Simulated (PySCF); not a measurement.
## Si3N2H9OF: geometry relaxation (part 1 of 2)

System: Si3N2H9OF.
Method: PBE0-D3(BJ)/def2-SVP geometry optimisation, gas phase (PySCF 2.14.0).

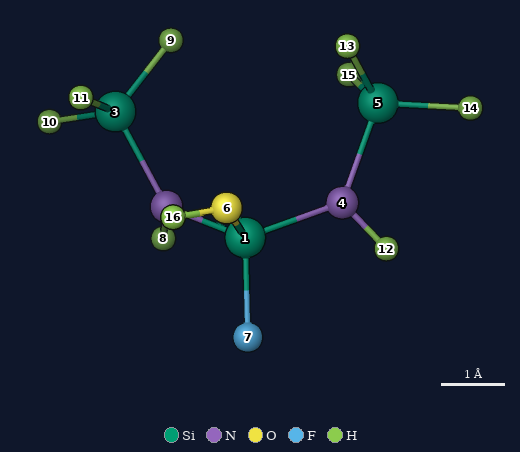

**Figure 1.** The structure as given in the input (ball-and-stick view, seen at a tilt; atoms are numbered from 1 in the order of the input). Bond lengths as drawn: F–Si 1.60 Å, H–N 1.01 to 1.02 Å, H–O 0.95 Å, H–Si 1.45 to 1.49 Å, N–Si 1.70 to 1.73 Å and O–Si 1.65 Å.

### Results in brief

```json
{"quantity": "outcome", "value": "converged"}
{"quantity": "total energy", "value": "−1157.523359 hartree"}
{"quantity": "dipole moment", "value": "0.33 D"}
{"quantity": "point group", "value": "C1"}
{"quantity": "hardware", "value": "1 CPU thread, shared host"}
{"quantity": "wall time", "value": "7 min"}
{"quantity": "peak memory", "value": "0.79 GiB"}
```

### The input
```
{"job": {"xc": "PBE0", "basis": "def2-SVP", "d3": "d3bj", "grid": 2, "kind": "geom", "shake": 0.01}, "charge": 0, "multiplicity": 1}
Si    -0.519003    -0.892669    -0.780834
N      1.141100    -0.534218    -0.874878
Si     1.892059     1.016332    -0.787301
N     -1.174560    -0.932019     0.789109
Si    -1.141439     0.247537     2.036815
O     -1.396492     0.192545    -1.659082
F     -0.702310    -2.353665    -1.401104
H      1.747453    -1.308424    -0.643087
H      1.727408     1.673970     0.542948
H      3.324432     0.740997    -1.026556
H      1.322154     1.852570    -1.822717
H     -1.684638    -1.789118     1.012093
H     -1.478936     1.582413     1.486587
H     -2.144452    -0.182743     3.041534
H      0.199210     0.263024     2.648103
H     -1.123438     0.412153    -2.539486
```

The first line tells a small driver script what to run in PySCF; the rest is the geometry in Å.

Run as:
```bash
OMP_NUM_THREADS=1 python <driver script> task.json out
```

### The program's output
```
step   0  E = -1157.51365384  max force = 0.018663
step   1  E = -1157.51862660  max force = 0.003664
step   2  E = -1157.51927050  max force = 0.003835
step   3  E = -1157.51981423  max force = 0.002935
step   4  E = -1157.52083660  max force = 0.005402
step   5  E = -1157.52127075  max force = 0.008856
step   6  E = -1157.52195164  max force = 0.004664
step   7  E = -1157.52224470  max force = 0.001860
step   8  E = -1157.52250800  max force = 0.003237
step   9  E = -1157.52266647  max force = 0.004229
step  10  E = -1157.52289863  max force = 0.002825
step  11  E = -1157.52299927  max force = 0.000835
step  12  E = -1157.52308717  max force = 0.001497
step  13  E = -1157.52317525  max force = 0.002443
step  14  E = -1157.52324307  max force = 0.001890
step  15  E = -1157.52327352  max force = 0.000809
step  16  E = -1157.52328845  max force = 0.000453
step  17  E = -1157.52329941  max force = 0.001090
step  18  E = -1157.52331165  max force = 0.001243
step  19  E = -1157.52332239  max force = 0.000993
step  20  E = -1157.52333774  max force = 0.000757
step  21  E = -1157.52335158  max force = 0.000469
step  22  E = -1157.52335885  max force = 0.000359
optimisation converged
```

### Trajectory as extended XYZ (Å, eV, eV/Å), 23 frames, from step=0 to step=22
```
16
Properties=species:S:1:pos:R:3:forces:R:3 step=0 energy=-31497.55086
Si   -0.5190   -0.8927   -0.7808   -0.5186   0.6186  -0.1755
N     1.1411   -0.5342   -0.8749   -0.0844  -0.0462  -0.0142
Si    1.8921    1.0163   -0.7873    0.4022  -0.3224   0.4708
N    -1.1746   -0.9320    0.7891   -0.3708  -0.9597  -0.2707
Si   -1.1414    0.2475    2.0368   -0.0994   0.0281   0.1534
O    -1.3965    0.1925   -1.6591   -0.1031  -0.0530   0.7994
F    -0.7023   -2.3537   -1.4011   -0.1294  -0.8812  -0.2261
H     1.7474   -1.3084   -0.6431    0.1774  -0.2455   0.0742
H     1.7274    1.6740    0.5430    0.0068   0.1377   0.0282
H     3.3244    0.7410   -1.0266    0.3368   0.1844  -0.0338
H     1.3221    1.8526   -1.8227   -0.2777   0.6483  -0.5742
H    -1.6846   -1.7891    1.0121    0.1011   0.2378  -0.1040
H    -1.4789    1.5824    1.4866    0.0322   0.2335   0.0297
H    -2.1444   -0.1827    3.0415   -0.1118   0.0647   0.1978
H     0.1992    0.2630    2.6481    0.3374   0.2437   0.3344
H    -1.1234    0.4122   -2.5395    0.3013   0.1114  -0.6895
16
Properties=species:S:1:pos:R:3:forces:R:3 step=1 energy=-31497.68617
Si   -0.5596   -0.8987   -0.7874   -0.0217  -0.1407  -0.0417
N     1.0998   -0.4650   -0.8781    0.1558  -0.1105   0.0602
Si    1.8547    1.1084   -0.8821   -0.0154   0.1285   0.0849
N    -1.1883   -1.0528    0.7964    0.0562   0.0934   0.0230
Si   -1.0832    0.0834    2.1135   -0.0024   0.1884   0.0828
O    -1.4077    0.2288   -1.6317   -0.0805   0.0185  -0.0599
F    -0.7260   -2.3859   -1.4221    0.0250   0.1549  -0.0613
H     1.7352   -1.2207   -0.6281    0.0014   0.0146   0.0031
H     1.6685    1.8388    0.4143    0.0147  -0.0042  -0.0416
H     3.3210    0.9314   -1.1121   -0.0489  -0.0501   0.0002
H     1.2895    1.9735   -1.9594   -0.0391  -0.0491  -0.0438
H    -1.7338   -1.8900    0.9702   -0.0324  -0.0517  -0.0207
H    -1.3690    1.4696    1.6263   -0.0028  -0.0536   0.0039
H    -2.0922   -0.3150    3.1410    0.0127  -0.0023  -0.0263
H     0.2622    0.1420    2.7725   -0.0199  -0.1058  -0.0483
H    -1.0826    0.4492   -2.5114   -0.0026  -0.0303   0.0856
16
Properties=species:S:1:pos:R:3:forces:R:3 step=2 energy=-31497.70370
Si   -0.5466   -0.8973   -0.7888    0.0055  -0.1972   0.0209
N     1.1237   -0.4968   -0.8523   -0.0174   0.0045   0.0908
Si    1.8020    1.1104   -0.8806    0.0707   0.0499  -0.0443
N    -1.1988   -1.0365    0.7869   -0.0066  -0.0021  -0.0205
Si   -1.0505    0.0775    2.1198    0.0441   0.0349   0.0272
O    -1.3661    0.2503   -1.6351   -0.0388   0.0262   0.0070
F    -0.7352   -2.3686   -1.4479   -0.0073   0.0736  -0.0339
H     1.7647   -1.2373   -0.5737   -0.0329   0.0518   0.0009
H     1.5533    1.8810    0.3788   -0.0029   0.0005  -0.0116
H     3.2760    0.9805   -1.0737    0.0075   0.0000   0.0038
H     1.2175    1.8935   -2.0104    0.0009  -0.0114  -0.0092
H    -1.7828   -1.8524    0.9440   -0.0145   0.0057  -0.0109
H    -1.2440    1.4827    1.6506   -0.0064  -0.0136  -0.0039
H    -2.0930   -0.2777    3.1274   -0.0069   0.0065  -0.0047
H     0.2900    0.0191    2.7831    0.0007  -0.0303   0.0039
H    -1.0217    0.4684   -2.5064    0.0044   0.0010  -0.0154
16
Properties=species:S:1:pos:R:3:forces:R:3 step=3 energy=-31497.71849
Si   -0.5483   -0.8891   -0.7765    0.0387   0.0310   0.0317
N     1.1209   -0.4699   -0.8022   -0.1061   0.0540   0.1509
Si    1.8048    1.1334   -0.9195   -0.0206  -0.0702  -0.1341
N    -1.2277   -1.0378    0.7864   -0.0244  -0.0915  -0.0617
Si   -1.0461    0.0397    2.1465    0.0669  -0.1115  -0.0341
O    -1.3641    0.2622   -1.6239   -0.0018   0.0291   0.0203
F    -0.7194   -2.3432   -1.4707   -0.0217  -0.0310  -0.0074
H     1.7579   -1.1923   -0.4771    0.0219  -0.0023   0.0184
H     1.5189    2.0034    0.2623   -0.0137   0.0004   0.0145
H     3.2817    0.9792   -1.0554    0.0278   0.0183   0.0039
H     1.2549    1.8122   -2.1321    0.0255   0.0384   0.0081
H    -1.8417   -1.8374    0.9168   -0.0002   0.0463   0.0074
H    -1.1508    1.4607    1.7062    0.0071   0.0257  -0.0082
H    -2.1258   -0.2794    3.1251   -0.0162   0.0158   0.0121
H     0.2767   -0.1353    2.8214    0.0163   0.0356   0.0466
H    -1.0036    0.4904   -2.4853    0.0006   0.0121  -0.0684
16
Properties=species:S:1:pos:R:3:forces:R:3 step=4 energy=-31497.74631
Si   -0.5605   -0.8638   -0.7534    0.0150   0.2778  -0.0079
N     1.0984   -0.4084   -0.6725   -0.1918   0.1245   0.1880
Si    1.7772    1.1715   -0.9965   -0.0472  -0.2133  -0.1496
N    -1.2975   -1.0451    0.7762    0.0028  -0.0936  -0.0618
Si   -0.9935   -0.0567    2.1838    0.0022  -0.2532  -0.0711
O    -1.3521    0.2982   -1.6178    0.1017   0.0069   0.0305
F    -0.6907   -2.2861   -1.5104   -0.0358  -0.1872  -0.0482
H     1.7216   -1.0751   -0.2277    0.0640  -0.0296   0.0218
H     1.3724    2.2290   -0.0243   -0.0310   0.0063   0.0297
H     3.2600    1.0214   -0.9607    0.0319   0.0391  -0.0066
H     1.3445    1.6048   -2.3618    0.0401   0.0767   0.0184
H    -1.9865   -1.7888    0.8564    0.0224   0.0810   0.0398
H    -0.8764    1.3756    1.7938    0.0434   0.0526  -0.0024
H    -2.1362   -0.2410    3.1242   -0.0119   0.0232   0.0316
H     0.2648   -0.4772    2.8736    0.0292   0.0905   0.0748
H    -0.9573    0.5387   -2.4610   -0.0349  -0.0017  -0.0871
16
Properties=species:S:1:pos:R:3:forces:R:3 step=5 energy=-31497.75813
Si   -0.5815   -0.8014   -0.7268   -0.0348   0.4554  -0.0374
N     1.0371   -0.2734   -0.4811   -0.1538   0.1013   0.0899
Si    1.7480    1.1973   -1.1136   -0.0020  -0.2683  -0.0175
N    -1.3851   -1.0174    0.7601    0.0600  -0.0262  -0.0109
Si   -0.9218   -0.2133    2.2428   -0.1436  -0.1640  -0.1065
O    -1.3385    0.3503   -1.6446    0.1811  -0.0335   0.0335
F    -0.6312   -2.1972   -1.5398   -0.0047  -0.2162  -0.0810
H     1.6180   -0.8277    0.1391    0.0951  -0.0566  -0.0152
H     1.1840    2.4494   -0.5344   -0.0470   0.0156   0.0360
H     3.2077    1.1337   -0.8151    0.0198   0.0356  -0.0215
H     1.5407    1.2387   -2.5969    0.0101   0.0765   0.0175
H    -2.1665   -1.6663    0.7796    0.0089   0.0333   0.0676
H    -0.4919    1.1806    1.9453    0.0518   0.0318   0.0337
H    -2.1049   -0.1927    3.1517   -0.0039  -0.0079   0.0300
H     0.1877   -0.9410    2.9337    0.0579   0.0773   0.0563
H    -0.9135    0.5773   -2.4780   -0.0950  -0.0541  -0.0746
16
Properties=species:S:1:pos:R:3:forces:R:3 step=6 energy=-31497.77665
Si   -0.5758   -0.8192   -0.7453    0.0030   0.2398  -0.0301
N     1.0620   -0.3311   -0.5609   -0.0683   0.0680   0.1222
Si    1.7661    1.1859   -1.0717   -0.0436  -0.0921  -0.0332
N    -1.3440   -1.0196    0.7647    0.0162  -0.0367  -0.0087
Si   -0.9526   -0.1561    2.2330   -0.0171  -0.0841  -0.0732
O    -1.3401    0.3300   -1.6549    0.1331  -0.0066   0.0400
F    -0.6664   -2.2350   -1.5264   -0.0178  -0.1159  -0.0317
H     1.6643   -0.9403   -0.0148    0.0296  -0.0269  -0.0207
H     1.2608    2.3652   -0.3078   -0.0117   0.0022   0.0109
H     3.2421    1.0798   -0.8814    0.0026   0.0084  -0.0097
H     1.4653    1.4193   -2.5194    0.0190   0.0300   0.0053
H    -2.0916   -1.7054    0.8089   -0.0239   0.0138   0.0335
H    -0.6465    1.2691    1.9201    0.0305   0.0155   0.0088
H    -2.1322   -0.2304    3.1450    0.0005  -0.0074   0.0008
H     0.2246   -0.7491    2.9431    0.0130   0.0376   0.0171
H    -0.9479    0.5337   -2.5102   -0.0652  -0.0456  -0.0311
16
Properties=species:S:1:pos:R:3:forces:R:3 step=7 energy=-31497.78463
Si   -0.5820   -0.8112   -0.7496   -0.0213   0.0275  -0.0402
N     1.0514   -0.3244   -0.5414   -0.0260   0.0301   0.0796
Si    1.7571    1.1877   -1.0583   -0.0283   0.0231  -0.0140
N    -1.3528   -1.0165    0.7580    0.0009  -0.0155  -0.0089
Si   -0.9323   -0.1648    2.2231   -0.0002  -0.0095   0.0012
O    -1.3360    0.3320   -1.6717    0.0956   0.0285   0.0363
F    -0.6712   -2.2312   -1.5295    0.0084  -0.0329  -0.0146
H     1.6534   -0.9359    0.0031    0.0069  -0.0203  -0.0282
H     1.2400    2.3650   -0.2973    0.0040  -0.0046  -0.0011
H     3.2329    1.0911   -0.8597   -0.0020  -0.0067  -0.0018
H     1.4692    1.4277   -2.5072    0.0126  -0.0005  -0.0007
H    -2.1105   -1.6912    0.8083   -0.0081   0.0276   0.0080
H    -0.6014    1.2571    1.9144    0.0042  -0.0019   0.0029
H    -2.1047   -0.2225    3.1459    0.0011  -0.0067  -0.0005
H     0.2435   -0.7673    2.9285    0.0041   0.0067  -0.0036
H    -0.9682    0.5014   -2.5449   -0.0518  -0.0450  -0.0146
16
Properties=species:S:1:pos:R:3:forces:R:3 step=8 energy=-31497.79179
Si   -0.5868   -0.7902   -0.7526   -0.0146  -0.1665   0.0105
N     1.0350   -0.2963   -0.4972    0.0318  -0.0100   0.0046
Si    1.7463    1.1953   -1.0617    0.0047   0.0947   0.0065
N    -1.3695   -0.9935    0.7488   -0.0223   0.0034  -0.0074
Si   -0.9079   -0.1950    2.2305    0.0360   0.0663   0.0438
O    -1.3180    0.3444   -1.6984    0.0256   0.0756   0.0122
F    -0.6657   -2.2142   -1.5342    0.0310   0.0654   0.0148
H     1.6336   -0.9017    0.0582   -0.0075  -0.0059  -0.0379
H     1.2050    2.3944   -0.3528    0.0107  -0.0070  -0.0068
H     3.2180    1.1143   -0.8273   -0.0022  -0.0112   0.0091
H     1.4993    1.3907   -2.5244    0.0008  -0.0265  -0.0021
H    -2.1542   -1.6360    0.7950   -0.0296   0.0075  -0.0152
H    -0.5093    1.2173    1.9570   -0.0256  -0.0079   0.0019
H    -2.0804   -0.2217    3.1552    0.0018  -0.0113  -0.0071
H     0.2433   -0.8550    2.9267   -0.0079  -0.0220  -0.0241
H    -1.0002    0.4441   -2.6010   -0.0327  -0.0446  -0.0027
16
Properties=species:S:1:pos:R:3:forces:R:3 step=9 energy=-31497.79610
Si   -0.5874   -0.7809   -0.7526   -0.0128  -0.2175   0.0309
N     1.0296   -0.2834   -0.4778    0.0260  -0.0297  -0.0175
Si    1.7429    1.2025   -1.0562    0.0195   0.0884   0.0009
N    -1.3820   -0.9788    0.7433   -0.0200   0.0090  -0.0092
Si   -0.8951   -0.2057    2.2304    0.0421   0.0608   0.0601
O    -1.3045    0.3518   -1.7094   -0.0189   0.0917  -0.0056
F    -0.6609   -2.2054   -1.5358    0.0386   0.0880   0.0177
H     1.6300   -0.8924    0.0714   -0.0051   0.0004  -0.0298
H     1.1945    2.4080   -0.3646    0.0065  -0.0058  -0.0064
H     3.2124    1.1236   -0.8064   -0.0023  -0.0076   0.0150
H     1.5147    1.3818   -2.5237   -0.0022  -0.0269  -0.0003
H    -2.1840   -1.6002    0.7875   -0.0150   0.0201  -0.0275
H    -0.4722    1.2030    1.9764   -0.0351  -0.0046   0.0004
H    -2.0627   -0.2269    3.1612    0.0006  -0.0074  -0.0018
H     0.2487   -0.8951    2.9101   -0.0078  -0.0224  -0.0229
H    -1.0358    0.3951   -2.6319   -0.0140  -0.0366  -0.0040
16
Properties=species:S:1:pos:R:3:forces:R:3 step=10 energy=-31497.80242
Si   -0.5832   -0.7621   -0.7511    0.0118  -0.1453   0.0596
N     1.0275   -0.2604   -0.4504    0.0088  -0.0315  -0.0427
Si    1.7478    1.2130   -1.0589    0.0318   0.0252   0.0014
N    -1.4001   -0.9406    0.7350   -0.0061  -0.0010   0.0150
Si   -0.8837   -0.2247    2.2425    0.0314   0.0172   0.0274
O    -1.2754    0.3690   -1.7286   -0.0542   0.0701  -0.0187
F    -0.6452   -2.1854   -1.5372    0.0202   0.0697   0.0115
H     1.6321   -0.8746    0.0877   -0.0019   0.0073  -0.0099
H     1.1825    2.4335   -0.4110   -0.0053   0.0003  -0.0068
H     3.2105    1.1386   -0.7672   -0.0036   0.0039   0.0166
H     1.5627    1.3476   -2.5362   -0.0023  -0.0120  -0.0003
H    -2.2346   -1.5185    0.7666   -0.0153   0.0223  -0.0299
H    -0.4361    1.1842    2.0415   -0.0294   0.0049  -0.0011
H    -2.0478   -0.2595    3.1773    0.0012  -0.0042   0.0023
H     0.2480   -0.9665    2.8860   -0.0021  -0.0064  -0.0161
H    -1.1167    0.3034   -2.6743    0.0149  -0.0205  -0.0085
16
Properties=species:S:1:pos:R:3:forces:R:3 step=11 energy=-31497.80516
Si   -0.5828   -0.7539   -0.7490    0.0138  -0.0301   0.0365
N     1.0267   -0.2518   -0.4424   -0.0039  -0.0173  -0.0258
Si    1.7562    1.2152   -1.0597    0.0126  -0.0139   0.0033
N    -1.4109   -0.9235    0.7319    0.0133  -0.0143   0.0177
Si   -0.8802   -0.2309    2.2466    0.0050  -0.0123   0.0009
O    -1.2653    0.3779   -1.7356   -0.0429   0.0295  -0.0088
F    -0.6384   -2.1734   -1.5393    0.0003   0.0153  -0.0027
H     1.6315   -0.8674    0.0934    0.0027   0.0011   0.0032
H     1.1740    2.4435   -0.4433   -0.0101   0.0019  -0.0070
H     3.2110    1.1466   -0.7297   -0.0029   0.0064   0.0112
H     1.6061    1.3228   -2.5429    0.0027   0.0006  -0.0016
H    -2.2596   -1.4808    0.7554   -0.0078   0.0289  -0.0197
H    -0.4456    1.1847    2.0699   -0.0145   0.0090   0.0026
H    -2.0357   -0.2906    3.1907    0.0018  -0.0038   0.0052
H     0.2596   -0.9848    2.8598    0.0072   0.0077  -0.0055
H    -1.1583    0.2635   -2.6840    0.0226  -0.0086  -0.0094
```

Hardware: one thread of Arm Neoverse V1. The machine was shared with other jobs.
